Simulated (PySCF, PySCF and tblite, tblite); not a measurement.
# C₆H₁₂O: conformers and averaged spectra, part 4 of 4

PySCF and tblite. Atoms count from 0.

### Step 19. Couplings, conformer 4: B3LYP/pcSseg-1+pcJ-1

What the job is given:

```
{"job": {"xc": "B3LYP", "basis": {"default": "pcSseg-1", "H": "pcJ-1"}, "nuclei": ["H", "F", "P", "Si", "B"], "kind": "j"}, "charge": 0, "multiplicity": 1}
O      1.613958     0.688774    -1.143447
C      1.286697     0.388425     0.197616
C      0.849183    -1.068589     0.351682
C     -0.431461    -1.356748    -0.424672
C     -1.550049    -0.403613    -0.014277
C     -1.120148     1.052777    -0.164662
C      0.165951     1.335926     0.604955
H      2.273135     0.052722    -1.438977
H      2.162243     0.571505     0.853566
H      0.696840    -1.278395     1.425157
H      1.665897    -1.736632     0.023471
H     -0.738885    -2.404744    -0.278459
H     -0.228375    -1.232044    -1.501796
H     -2.457006    -0.599793    -0.609026
H     -1.822772    -0.597099     1.040005
H     -0.946402     1.273789    -1.230704
H     -1.921134     1.729210     0.174446
H      0.500588     2.371977     0.438782
H     -0.008065     1.221802     1.688876
```

The program printed:

```text
coarse grid: 15048 points
cycle   1  E = -310.8900246361  dE =  7.119e-01  |g| = 7.704e-01  |ddm| = 3.252e+00
cycle   2  E = -310.7448617290  dE =  1.452e-01  |g| = 1.160e+00  |ddm| = 1.748e+00
cycle   3  E = -311.0121860803  dE = -2.673e-01  |g| = 8.500e-02  |ddm| = 1.203e+00
cycle   4  E = -311.0132536314  dE = -1.068e-03  |g| = 4.292e-02  |ddm| = 1.017e-01
cycle   5  E = -311.0136487694  dE = -3.951e-04  |g| = 1.087e-02  |ddm| = 4.476e-02
cycle   6  E = -311.0136734616  dE = -2.469e-05  |g| = 2.007e-03  |ddm| = 1.139e-02
cycle   7  E = -311.0136743008  dE = -8.392e-07  |g| = 4.992e-04  |ddm| = 1.848e-03
final grid: 142920 points
cycle   8  E = -311.0834906320  dE = -5.706e-05  |g| = 6.616e-03  |ddm| = 2.901e-02
cycle   9  E = -311.0834805623  dE =  1.007e-05  |g| = 9.273e-03  |ddm| = 1.310e-02
cycle  10  E = -311.0835013890  dE = -2.083e-05  |g| = 6.036e-04  |ddm| = 8.060e-03
cycle  11  E = -311.0835014440  dE = -5.500e-08  |g| = 2.917e-04  |ddm| = 7.465e-04
cycle  12  E = -311.0835014580  dE = -1.404e-08  |g| = 8.300e-05  |ddm| = 2.765e-04
cycle  13  E = -311.0835014593  dE = -1.263e-09  |g| = 7.285e-06  |ddm| = 7.644e-05
cycle  14  E = -311.0835014593  dE = -8.185e-12  |g| = 3.298e-06  |ddm| = 8.334e-06
converged SCF energy = -311.0835014593

Indirect spin-spin couplings (Hz)
  i      j    bonds     total        FC       PSO       DSO        SD
  7 H    8 H    3      0.648     0.838     0.645    -0.835         -
  7 H    9 H    4     -1.080    -0.822     1.362    -1.620         -
  7 H   13 H    6     -0.244    -0.021     1.071    -1.294         -
  7 H   14 H    6     -0.255     0.004     1.314    -1.574         -
  7 H   15 H    5     -0.314    -0.075     1.195    -1.434         -
  7 H   16 H    5     -0.360    -0.050     1.724    -2.034         -
  7 H   17 H    4     -0.290     0.075     2.174    -2.539         -
  7 H   18 H    4      2.845     3.207     2.082    -2.444         -
  8 H    9 H    3      2.256     2.228    -0.223     0.251         -
  8 H   10 H    3      3.907     3.957     0.073    -0.123         -
  8 H   11 H    4      0.477     0.691     1.438    -1.652         -
  8 H   12 H    4     -0.930    -0.651     1.368    -1.647         -
  8 H   13 H    5      0.528     0.796     1.460    -1.727         -
  8 H   15 H    4     -0.925    -0.646     1.387    -1.666         -
  8 H   17 H    3      3.817     3.863     0.053    -0.099         -
  8 H   18 H    3      2.950     2.920    -0.249     0.279         -
  9 H   10 H    2    -15.497   -15.554     1.720    -1.663         -
  9 H   11 H    3      4.491     4.546     0.105    -0.160         -
  9 H   12 H    3     14.997    15.376     2.179    -2.558         -
  9 H   13 H    4     -0.567    -0.344     1.232    -1.455         -
  9 H   15 H    5     -0.273    -0.007     1.218    -1.483         -
  9 H   18 H    4      0.685     0.489    -1.294     1.490         -
 10 H   11 H    3      3.061     3.134     0.165    -0.238         -
 10 H   12 H    3      4.193     4.219    -0.019    -0.007         -
 10 H   13 H    4      1.418     1.632     1.443    -1.657         -
 10 H   14 H    4     -0.604    -0.389     1.206    -1.420         -
 10 H   16 H    5      0.507     0.770     1.470    -1.732         -
 10 H   17 H    4      2.277     2.544     1.529    -1.796         -
 11 H   12 H    2    -14.499   -14.510     1.818    -1.807         -
 11 H   13 H    3      3.323     3.420     0.229    -0.327         -
 11 H   14 H    3      4.028     4.084     0.096    -0.152         -
 11 H   15 H    4     -0.603    -0.384     1.216    -1.434         -
 11 H   16 H    4      1.338     1.553     1.457    -1.673         -
 11 H   17 H    5      0.492     0.753     1.479    -1.740         -
 12 H   13 H    3      4.153     4.194     0.048    -0.089         -
 12 H   14 H    3     14.442    14.820     2.188    -2.566         -
 12 H   16 H    4     -0.598    -0.379     1.217    -1.436         -
 12 H   18 H    5     -0.266    -0.002     1.217    -1.481         -
 13 H   14 H    2    -14.669   -14.666     1.844    -1.846         -
 13 H   15 H    3      4.218     4.258     0.055    -0.096         -
 13 H   16 H    3      3.253     3.350     0.235    -0.332         -
 13 H   17 H    4      1.450     1.661     1.449    -1.660         -
 13 H   18 H    4     -0.591    -0.369     1.234    -1.457         -
 14 H   15 H    3     14.647    15.024     2.190    -2.566         -
 14 H   16 H    3      4.137     4.191     0.089    -0.142         -
 14 H   17 H    4     -0.591    -0.376     1.230    -1.445         -
 15 H   16 H    2    -14.705   -14.715     1.822    -1.812         -
 15 H   17 H    3      4.287     4.299    -0.072     0.060         -
 15 H   18 H    3     14.762    15.135     2.187    -2.559         -
 16 H   17 H    3      3.078     3.150     0.201    -0.273         -
 16 H   18 H    3      4.602     4.651     0.094    -0.143         -
 17 H   18 H    2    -14.774   -14.799     1.802    -1.776         -
```

It took 30 s on 1 thread of AMD EPYC 9B14, shared host; peak memory 1.1 GiB.

Key values: HOMO -7.32 eV, LUMO 0.79 eV; dipole 1.45 D.

### Step 20. Averages: properties at PBE0/pcSseg-1

What the job is given:

```
{"job": {"study": "conf", "smiles": "OC1CCCCC1", "search": {"seed": 3949, "n_embed": 90, "ff_keep": 18, "window": 4.0, "nmax": 7, "temps": [180, 230, 298.15, 330, 400], "t_ref": 298.15, "order": 0.002, "geom": true}, "level": {"nmr": {"xc": "PBE0", "basis": "pcSseg-1"}, "sp": {"xc": "PBE0", "basis": "def2-TZVP"}, "j": {"xc": "B3LYP", "basis": {"default": "pcSseg-1", "H": "pcJ-1"}, "nuclei": ["H", "F", "P", "Si", "B"], "top": 4}}, "kind": "conf"}, "charge": 0, "multiplicity": 1}
O      2.532859     0.618126    -0.160743
C      1.226600     0.202102    -0.474156
C      0.444963     1.428507    -0.913830
C     -1.006333     1.087907    -1.231753
C     -1.689656     0.398546    -0.054899
C     -0.908459    -0.832155     0.394872
C      0.542503    -0.480697     0.705844
H      3.027944    -0.153533     0.133342
H      1.240452    -0.515005    -1.324992
H      0.949901     1.885001    -1.779593
H      0.493131     2.167258    -0.094327
H     -1.041186     0.420577    -2.112126
H     -1.555005     1.999752    -1.516570
H     -1.761950     1.108712     0.788617
H     -2.723399     0.121932    -0.318143
H     -1.385388    -1.295026     1.273591
H     -0.936031    -1.592302    -0.407109
H      0.592096     0.209457     1.566715
H      1.107583    -1.385792     0.991765
```

The program printed:

```text
conformer  sym    E(xTB)   E(DFT)   G(298.15 K)  weight  dipole/D
    1     Cs      0.000    0.046    0.632   0.1974    1.724
    2     C1      1.116    0.000    0.000   0.5738    1.560
    3     Cs      0.791    1.051    1.717   0.0316    1.799
    4     C1      1.916    0.600    0.633   0.1972    1.396

mean shielding (ppm) by class
class atoms           180 K      230 K   298.15 K      330 K      400 K
  0 O  0            264.944    265.524    266.185     266.44    266.906
  1 C  1            113.443    113.673    113.914    114.003    114.161
  2 C  2,6          146.397    146.505    146.632    146.682    146.771
  3 C  3,5          158.156    158.385    158.627    158.716    158.873
  4 C  4            156.628    156.571    156.517    156.498    156.466
  5 H  7             31.329     31.341     31.347     31.347     31.345
  6 H  8             27.955      27.93     27.903     27.894     27.877
  7 H  9,18          29.571     29.592     29.615     29.624     29.639
  8 H  10,17         30.214     30.189     30.162     30.151     30.132
  9 H  11,16         30.104     30.098     30.093      30.09     30.086
 10 H  12,15         29.628     29.621     29.615     29.613     29.611
 11 H  13            30.215     30.187     30.158     30.147     30.129
 12 H  14            29.866     29.882       29.9     29.907     29.918
```

Run time: 4.3 min. Hardware: 1 thread of AMD EPYC 9B14, shared host. This counts the runs that the step sums up.

The search (ETKDG and KDG, MMFF94s, GFN2-xTB) embedded 90 structures, kept 10 distinct ones after the force field and 7 after xTB; 4 were carried on (window 4.0 kcal/mol at the search's own energies). Energies: PBE0/def2-TZVP with D3(BJ).

The conformers at 298 K:

```csv
no.,group,mirror pair,ΔE xTB,ΔE DFT,ΔG,weight (%),μ (D),H7–O0–C1–C2 (°),"A, B, C (GHz)"
1,Cs,no,0.00,0.05,0.63,19.7,1.72,63,"4.31, 2.23, 1.62"
2,C1,yes,1.12,0.00,0.00,57.4,1.56,179,"4.32, 2.25, 1.62"
3,Cs,no,0.79,1.05,1.72,3.2,1.80,62,"3.58, 2.65, 1.99"
4,C1,yes,1.92,0.60,0.63,19.7,1.40,-54,"3.57, 2.69, 2.02"
```

Energies in kcal/mol. ΔG holds xTB vibrations and rotation, symmetry numbers and mirror pairs.

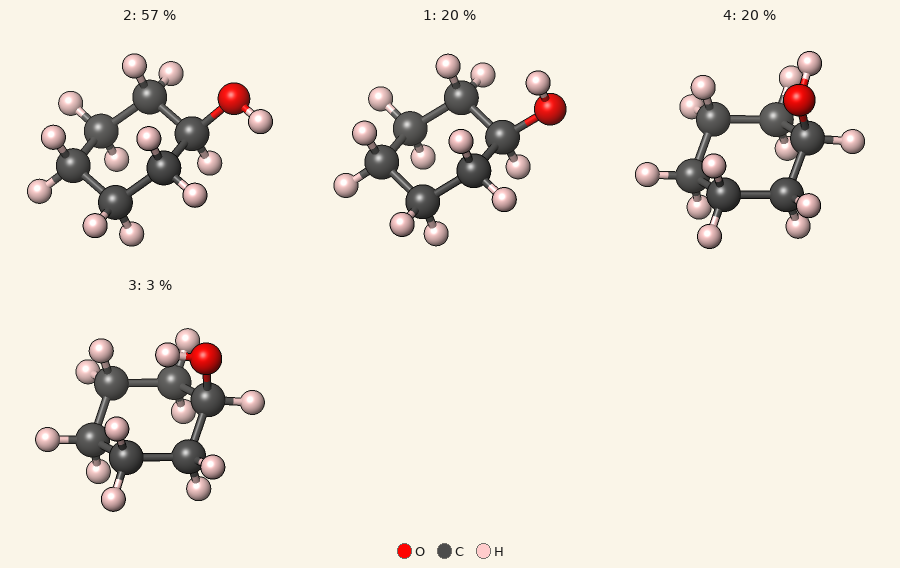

The conformers with their weights.

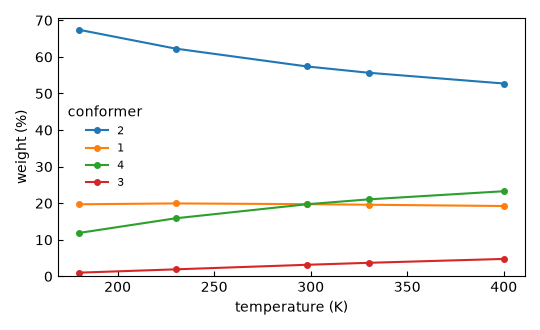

Weights against temperature.

How the weights hang on the way they are made:

```csv
scheme,2,1,4,3,mean μ (D)
DFT free energy,57,20,20,3,1.57
"DFT energy, symmetry counted",52,24,19,4,1.58
DFT energy alone,41,38,15,7,1.61
"xTB energy, symmetry counted",18,61,5,16,1.69
xTB free energy,24,57,6,13,1.68
lowest conformer only,100,0,0,0,1.56
equal weights,25,25,25,25,1.62
conformers found from three starts alone,74,0,26,0,1.52
```

Shifts against references run at the same level (13C TMS 184.4, 1H TMS 31.27, 17O H2O 334.6 ppm of shielding), by class of atoms, at 298 K:

```csv
atoms,environment,no. 2,no. 1,no. 4,average
C1,sp3 CH bonded to O,71.6,71.2,67.2,70.5
"C2, C6",sp3 CH2 in a ring,37.8,40.3,35.7,37.8
C4,sp3 CH2 in a ring,27.5,27.9,28.8,27.9
"C3, C5",sp3 CH2 in a ring,26.7,27.5,22.0,25.8
H8,hydrogen on an sp3 CH bonded to O,3.28,3.07,3.85,3.36
"H9, H18",hydrogen on an sp3 CH2 in a ring,1.70,1.98,1.26,1.65
"H12, H15",hydrogen on an sp3 CH2 in a ring,1.61,1.63,1.88,1.65
H14,hydrogen on an sp3 CH2 in a ring,1.44,1.46,1.10,1.37
"H11, H16",hydrogen on an sp3 CH2 in a ring,1.14,1.20,1.21,1.17
H13,hydrogen on an sp3 CH2 in a ring,0.99,0.94,1.57,1.11
"H10, H17",hydrogen on an sp3 CH2 in a ring,1.08,0.61,1.58,1.11
H7,hydrogen on an alcohol oxygen,0.13,-0.62,-0.34,-0.08
O0,alcohol oxygen,69.8,75.9,59.6,68.4
```

Couplings (Hz, B3LYP/pcSseg-1+pcJ-1; one pair named for each class), from conformers that hold 100 % of the weight:

```csv
pair,bonds,no. 2,no. 1,no. 4,average
H11–H12,2,-15.1,-15.2,-14.6,-15.1
H13–H14,2,-14.8,-14.9,-14.7,-14.8
H9–H10,2,-14.0,-13.8,-15.1,-14.2
H10–H11,3,14.8,14.2,3.1,12.0
H11–H13,3,14.2,14.2,3.3,11.7
H8–H10,3,11.2,11.4,3.9,9.6
H9–H12,3,3.6,3.6,14.9,6.2
H12–H14,3,3.1,3.1,14.5,5.7
H7–H8,3,1.2,16.8,0.7,4.6
H10–H12,3,4.3,4.3,4.2,4.3
H8–H9,3,4.8,4.5,2.6,4.3
H9–H18,4,2.1,2.0,0.7,1.8
H12–H15,4,1.8,2.0,0.0,1.4
H9–H14,4,1.2,1.3,0.0,0.9
H8–H12,4,-0.7,-0.7,-0.9,-0.8
H9–H13,4,-0.6,-0.6,-0.6,-0.6
H11–H15,4,-0.5,-0.5,-0.6,-0.6
H10–H14,4,-0.5,-0.5,-0.6,-0.5
H10–H17,4,0.0,0.0,2.3,0.5
```

Effective distances for nuclear Overhauser effects, ⟨r⁻⁶⟩^(−1/6) over all pairs of two classes (Å): H13···H14 1.77; H9···H10 1.98; H11···H12 1.98; H7···H8 2.40; H8···H9 2.46; H11···H14 2.48; H12···H13 2.48; H12···H14 2.59.

### Step 21. What came out

What follows sums up all 4 parts.

| quantity | value |
| --- | --- |
| conformers | 4; the first in weight is no. 2 (C1), 57 % at 298 K |
| root-mean-square dipole | 1.57 D |
| averaged 13C shifts (PBE0/pcSseg-1) | 70.5, 37.8, 27.9, 25.8 ppm |
| averaged 1H shifts (PBE0/pcSseg-1) | 3.36, 1.65, 1.65, 1.37, 1.17, 1.11, 1.11, -0.08 ppm |

Conformer 2 leads with 57 % at 298 K, and its share goes from 67 % at 180 K to 53 % at 400 K. Among conformers over 5 %, H10, H17 differ by 0.97 ppm, while the average moves by 0.08 ppm from 180 to 400 K. Among vicinal couplings, H7–H8 differs most between the conformers listed (1.2 for no. 2, 16.8 for no. 1, 0.7 for no. 4; average 4.6 Hz). Protons on O, N, S or Se exchange and bind to solvent, so their values hold for the lone molecule only.
